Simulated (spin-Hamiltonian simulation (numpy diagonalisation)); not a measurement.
# Zeeman diagram of Tl²⁺

Levels of a spin Hamiltonian for Tl²⁺ (an ion with a single 6s electron) with the field along x. Spin S = 1/2; g = 1.9963; A(²⁰⁵Tl) = 104300, 104000 and 104700 MHz along x, y and z.

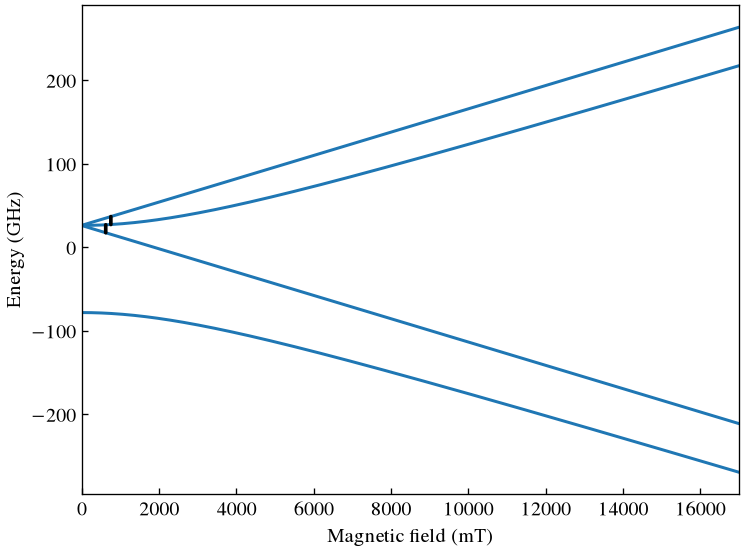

The diagram has 4 levels: 2S + 1 = 2 for the electron spin times 2I + 1 = 2 for the ²⁰⁵Tl nucleus. At zero field they fall into four groups between 0 and 104000 MHz above the lowest. The splitting comes from the hyperfine coupling alone. Short strokes mark the allowed transitions at 9.5 GHz: 626.4 mT and 758.8 mT. Towards strong fields the slopes approach ±g μ_B/2h = ±14.0 GHz/T. Within each bundle neighbouring levels end up about |A|/2 = 52200 MHz apart, with A the hyperfine coupling along x.

Unless a measurement is named, the values are calculated.
